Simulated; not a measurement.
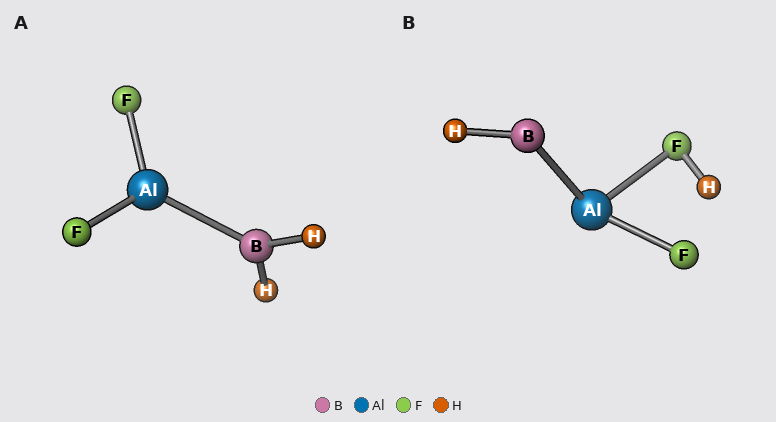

2 stationary structures of one formula. Geometries: PBE-D4/def2-SVP. Electronic energies: PBE-D4/def2-SVP, without zero-point energy. No frequency run is at hand to confirm each as a minimum.

> Rank them by energy, lowest first.

A is lowest; B lies 3.997 eV above it (C1).

Timing: of two timed runs behind this (inputs of 6 atoms), the shorter needed 36 s of wall time and the longer 59 s, on 2 threads of Intel Xeon Platinum 8259CL. The hosts were shared with other jobs. The program was a development build.
